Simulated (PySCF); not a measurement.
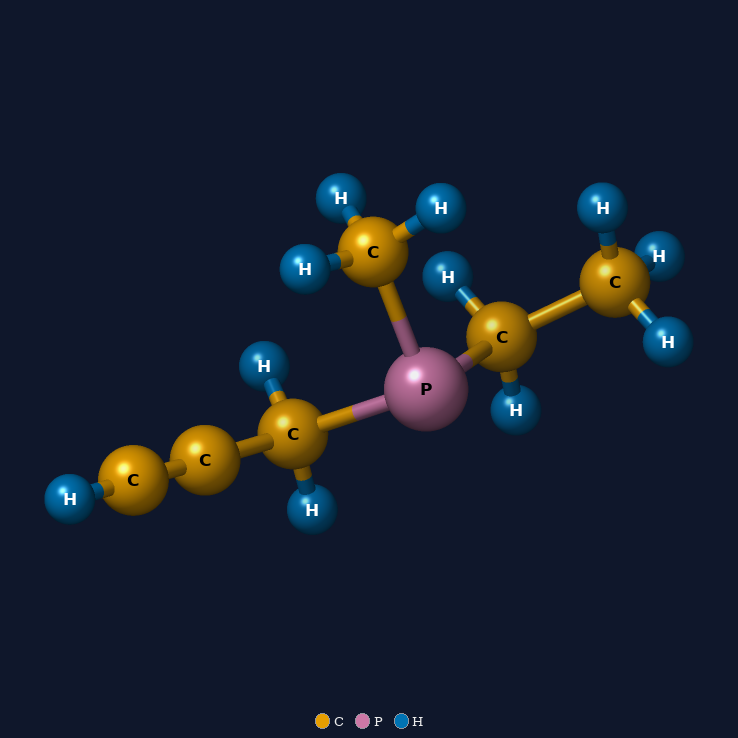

Computed geometry: GFN2-xTB optimisation. No frequency run is at hand to confirm it as a minimum. Properties computed with B3LYP/pcJ-1, gas phase (PySCF 2.14.0).

> Estimate the dipole moment.

1.45 D.

The geometry is semi-empirical. Around P such bond lengths and angles can be off by a tenth of an ångström or more and by several degrees, and values that hang on the shape move with them.

Time and hardware: the B3LYP/pcJ-1 indirect spin-spin coupling run behind this (18 atoms in its input) took 2.6 min of wall time on one thread (processor not recorded).
